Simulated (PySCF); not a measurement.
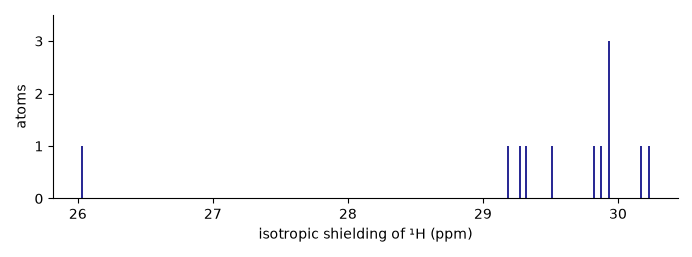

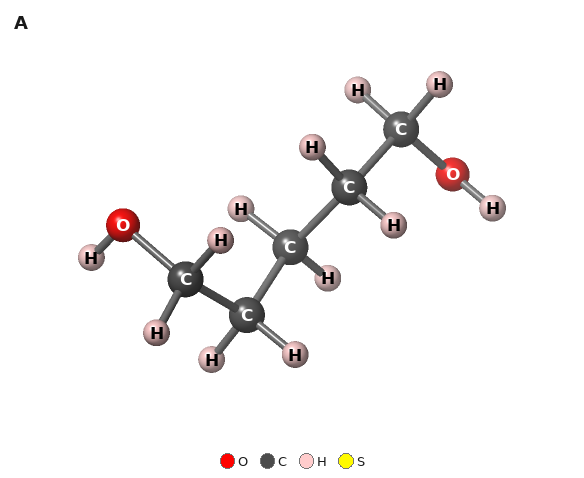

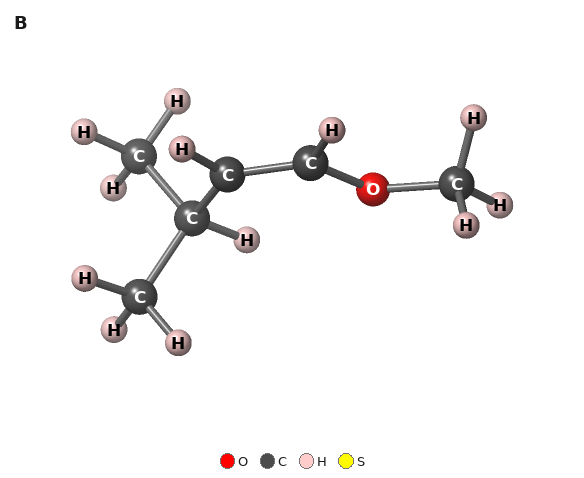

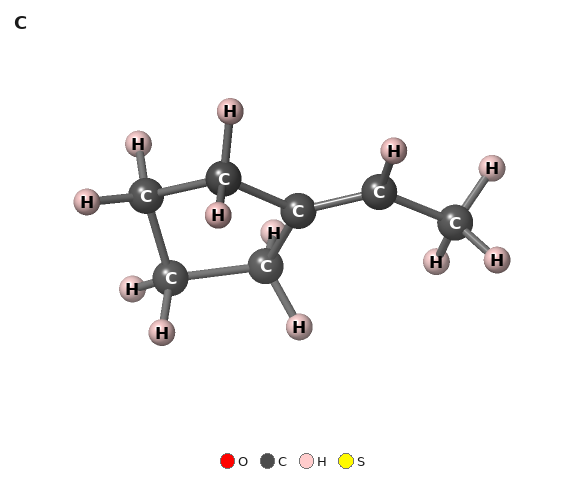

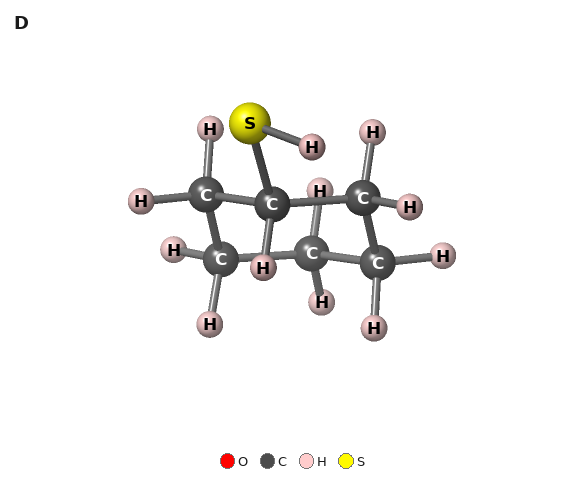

The sticks are computed shieldings of one of the molecules, for one fixed geometry (GFN2-xTB) with near-equal lines merged to their mean. Low shielding means a high chemical shift. Method: GIAO PBE0/pcSseg-1 NMR shielding, non-relativistic, gas phase (PySCF 2.14.0).

> Match the spectrum to a structure.

C, `CC=C1CCCC1`. Its 12 H atoms give lines at 26.03, 29.19, 29.27, 29.32, 29.51, 29.82, 29.87, 29.93 (3 atoms), 30.17, 30.23 ppm.

Timing: 4 timed runs behind this (PBE0/pcSseg-1 NMR shielding; inputs of 19 atoms) took 17 to 25 s of wall time each, on one thread (processor not recorded).
